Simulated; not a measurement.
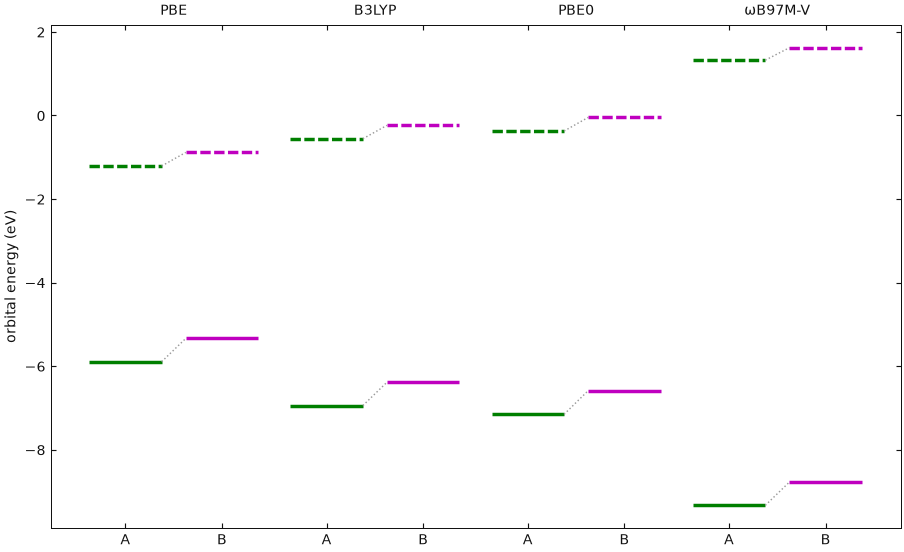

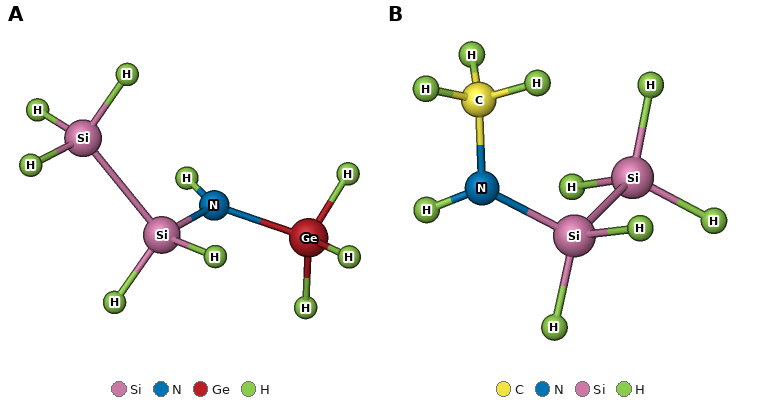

One change: A, GeSi₂NH₉ (SMILES [SiH3][SiH2][NH][GeH3]), becomes B, CH₉NSi₂ (SMILES CN[SiH2][SiH3]). GeH₃ on N is replaced by CH₃. HOMO (solid) and LUMO (dashed) computed in def2-TZVPP at PBE0-D4/def2-TZVP geometries, both minima by their frequencies, gas phase. Empty levels above zero depend strongly on the basis.

**What does the change do to HOMO and LUMO?**

PBE: the HOMO rises by 0.56 eV, the LUMO rises by 0.33 eV, and the separation goes from 4.68 to 4.45 eV. B3LYP: the HOMO rises by 0.56 eV, the LUMO rises by 0.32 eV, and the separation goes from 6.39 to 6.15 eV. PBE0: the HOMO rises by 0.57 eV, the LUMO rises by 0.33 eV, and the separation goes from 6.78 to 6.54 eV. ωB97M-V: the HOMO rises by 0.56 eV, the LUMO rises by 0.30 eV, and the separation goes from 10.66 to 10.40 eV.

**Do the functionals agree on the effect?**

They agree on the direction for both levels; the HOMO shift lies between 0.56 and 0.57 eV and the LUMO shift between 0.30 and 0.33 eV, while the separations themselves differ by up to 6.0 eV between functionals.

Caveats: one conformer of each flexible molecule.
